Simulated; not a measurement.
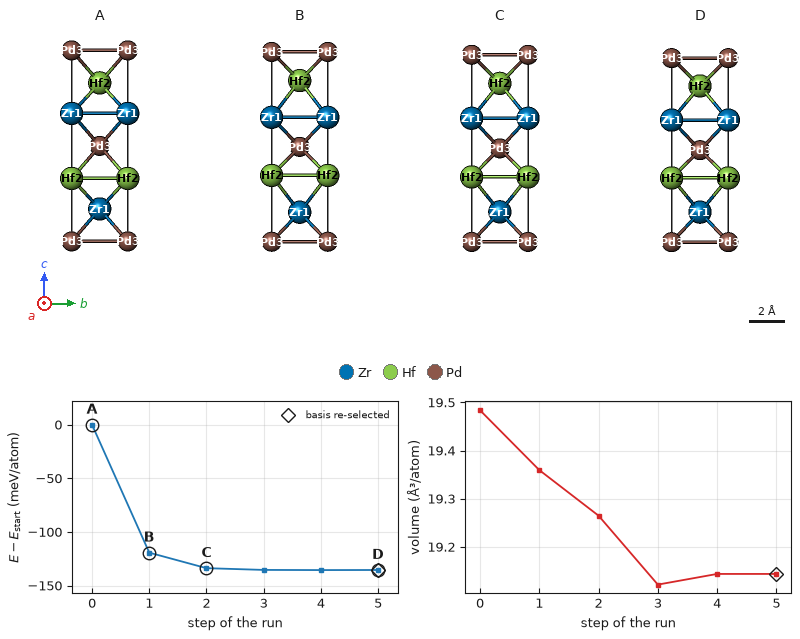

Frames of a relaxation of a crystal of HfZrPd (a generated structure, set up in I4mm) (coarse preliminary run), marked on the history of the run. The picture is a ball-and-stick view of the conventional cell (2 times the calculation's cell), seen along the a axis. Lengths and directions refer to the drawn axes.

All numbers below come from DFT PBEsol, scalar-relativistic, plane waves, PAW.

Input file:
```yaml
crystal:
  lattice:
    - [-1.6255, 1.6255, 5.5305]
    - [1.6255, -1.6255, 5.5305]
    - [1.6255, 1.6255, -5.5305]
  atoms:
    - { symbol: Zr, position: [0.67, 0.67, 0.0] }
    - { symbol: Hf, position: [0.33, 0.33, 0.0] }
    - { symbol: Pd, position: [0.0, 0.0, 0.0] }
basis:
  ecutwfc: 420
kpoints:
  mp_grid: { grid: [8, 8, 8] }
hamiltonian:
  xc: pbesol
scf:
  occupations: { method: gaussian, width: 0.1 }
output:
  forces: true
  stress: true
  eigenvalues: true
relax:
  adjacent_minimum: "off"
  f_tol: 0.05
  max_steps: 80
  cell: { stress_tol: 0.5 }
```

Run as
```bash
dft run input.yaml --threads 1 --pin off --max-ram 3072MiB --backend cpu --events-out ev --progress --plain --runs-dir out
```

What happens along the run?

The energy falls by 135 meV per atom in 4 accepted moves (5 points after the start). The largest force component goes from 2.8 to 0.013 eV/Å. Pressure: −0.71 GPa at the start and −0.11 GPa at the end. At 1 point the geometry stayed and the basis and grid were re-selected for the new cell (energy shift of 0.1 meV per atom at most each time). Hf2 moves most relative to the cell: 0.16 Å along +c. Largest moves by element: Hf 0.16 Å, Zr 0.12 Å, Pd 0.04 Å. Cell: a = b 3.251 → 3.283 Å (+1.0 %), c 11.061 → 10.657 Å (−3.7 %). Volume −1.7 %. Some distances before and after: Zr1–Hf2 3.761 → 3.349 Å, Zr1–Hf2 (another image) 2.901 → 3.051 Å, Hf2–Pd3 2.970 → 2.824 Å, Zr1–Pd3 2.970 → 2.901 Å. The space group stays I4mm (No. 107). From step 0 to 1: Hf2 moves most (0.19 Å), volume −0.6 %, energy −119 meV per atom. From step 1 to 2: Zr1 moves most (0.04 Å), volume −0.5 %, energy −14.5 meV per atom. From step 2 to 5: Pd3 moves most (0.02 Å), volume −0.6 %, energy −1.7 meV per atom.

```csv
step,"E − E(0), meV/atom","largest force component, eV/Å","pressure, GPa","volume, Å³/atom",note
0,0.00,2.7585,-0.71,19.484,
1,-119.26,0.8468,-1.17,19.360,
2,-133.72,0.1188,-0.88,19.265,
3,-135.36,0.0528,0.09,19.122,
4,-135.50,0.0131,-0.11,19.144,
5,-135.43,0.0131,-0.11,19.144,"same geometry, new basis"
```

A run of the PBEsol cell relaxation behind this (3 atoms in its input) took 1.7 min (wall time) on one thread of Intel Xeon Platinum 8259CL (Skylake/Cascade Lake), with a peak memory of 0.48 GiB. The host was shared with other jobs. The program was a development build.
